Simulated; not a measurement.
# Calculations on BNH₅OF

**1. Relaxation**

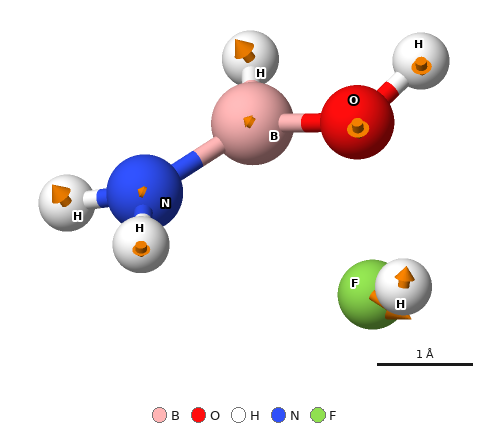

A relaxation of BNH5OF. The starting structure is drawn; orange arrows show the displacements, at their true length. The two geometries are superimposed by the best rigid fit.

A ball-and-stick model, seen at a tilt.

The run was meant to prepare an end point of a later path (reaction) calculation, from a guessed geometry; whether the relaxed structure still is that end point isn't judged here.

The calculation used RKS BLYP/def2-SVP.

Input
```yaml
crystal:
  periodic: [false, false, false]
  atoms:
    - { symbol: B, position_ang: [-0.006993, -0.121439, 0.009264] }
    - { symbol: O, position_ang: [0.018406, -0.543426, 1.349927] }
    - { symbol: H, position_ang: [-0.882597, -0.630419, 1.70927] }
    - { symbol: "N", position_ang: [1.206749, -0.150885, -0.703327] }
    - { symbol: H, position_ang: [2.096422, -0.41753, -0.278736] }
    - { symbol: H, position_ang: [1.289865, 0.187491, -1.659331] }
    - { symbol: H, position_ang: [-1.046154, 0.145472, -0.554869] }
    - { symbol: F, position_ang: [0.080824, 2.235308, 0.939749] }
    - { symbol: H, position_ang: [0.37148, 1.617629, 1.576153] }
basis:
  gaussian: { orbitals: def2-SVP }
hamiltonian:
  xc: blyp
relax:
  f_tol: 0.03
  max_steps: 50
```

Launched with:
```bash
dft run input.yaml --threads 1 --pin off --max-ram 2048MiB --backend cpu --events-out ev --progress --plain --runs-dir out
```

> Which element moves most?

Fluorine: up to 0.52 Å, against 0.30 Å for hydrogen.

> Describe the change and its energy.

The largest move after the best rigid fit is that of F8, 0.52 Å. By element the largest moves are F 0.52 Å, H 0.30 Å, O 0.28 Å, B 0.12 Å, N 0.08 Å. Near-neighbour distances that change, for instance: F8–H9 0.933 → 0.954 Å, B1–N4 1.408 → 1.401 Å. The energy falls by 19.1 kJ/mol in 6 accepted moves (7 points after the start). Largest force component: 0.63 eV/Å at the start, 0.021 eV/Å at the end. The line search rejected the trial step at point 6 of the run, counted from 0.

Limits of the set-up: the start holds two separate molecules, 2.2 Å apart at their closest, whose relative position is a soft coordinate and is computed without a dispersion correction.

**2. Relaxation**

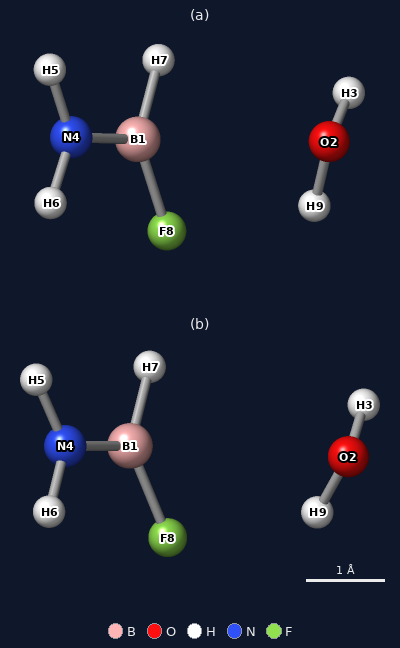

The structure of BNH₅OF before (top) and after (bottom) a relaxation, at one scale.

The picture is a ball-and-stick view, seen at a tilt.

The run was meant to prepare an end point of a later path (reaction) calculation, from a guessed geometry; whether the relaxed structure still is that end point isn't judged here.

The calculation used RKS BLYP/def2-SVP. Settings: no spin polarisation; force threshold 0.03 eV/Å; at most 50 steps.

What changed between the two?

Answer. The largest move after the best rigid fit is that of O2, 0.26 Å. By element the largest moves are O 0.26 Å, H 0.20 Å, B 0.11 Å, N 0.08 Å, F 0.06 Å. Near-neighbour distances that change, for instance: B1–F8 1.348 → 1.364 Å, O2–H9 0.992 → 0.979 Å, B1–N4 1.404 → 1.399 Å. After 7 accepted moves (8 points after the start) the energy has fallen by 0.044 eV. Largest force component: 0.68 eV/Å at the start, 0.026 eV/Å at the end. The line search rejected the trial step at point 2 of the run, counted from 0. The run took 25 s on 1 thread of Arm Neoverse V1 (shared host), peak memory 0.14 GiB.

**3. Path**

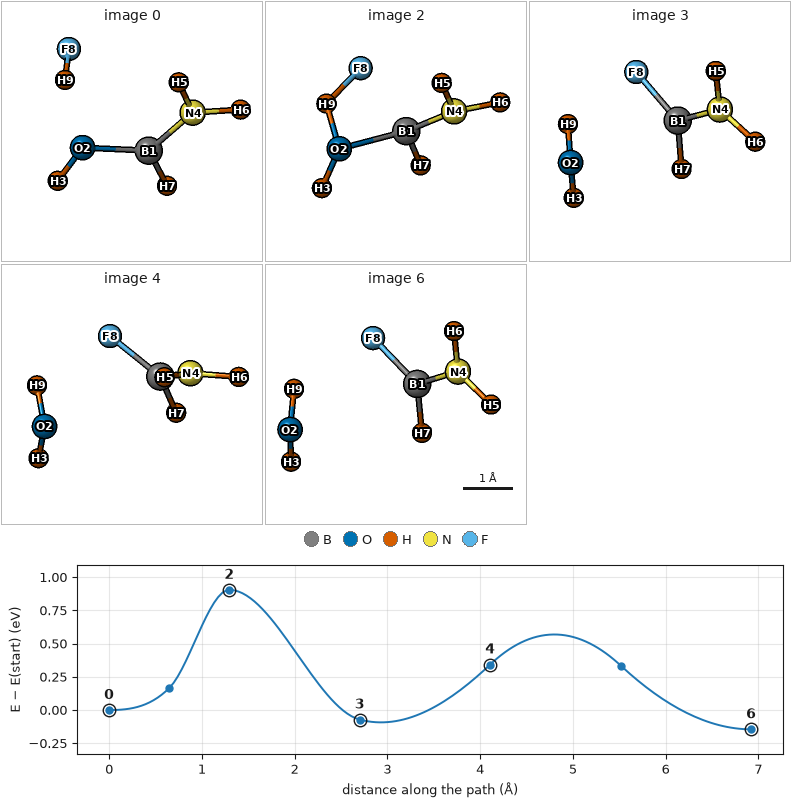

A nudged-elastic-band calculation for BNH$_{5}$OF. Images are numbered from 0 (start) to 6 (end). A ball-and-stick model, seen at a tilt.

Computed with RKS BLYP/def2-SVP. Run with 5 movable images; climbing image; force threshold 0.03 eV/Å; iteration limit 60; starting path through a guess of the saddle point.

> Read off the barrier and say what moves.

The path has more than one stage, and so few images may leave a stage unresolved. Breaking: B1–O2 (1.41 → 1.57 at the top → 2.95 Å), F8–H9 (0.95 → 1.23 at the top → 2.11 Å). Forming: B1–F8 (2.98 → 1.74 at the top → 1.36 Å), O2–H9 (1.74 → 1.17 at the top → 0.98 Å). The energy climbs by 0.90 eV to image 2 and then falls by 1.05 eV, so the end point sits at −0.15 eV. The profile has 2 maxima (images 2, 4) with a dip at image 3 (−0.07 eV), so the process runs in steps. The band converged in 48 iterations. The largest component of the band force went from 12 to 0.023 eV/Å. The climbing image converged on the top of the path. Its vibrational analysis gives one imaginary mode (782i cm⁻¹), as a transition state must have.
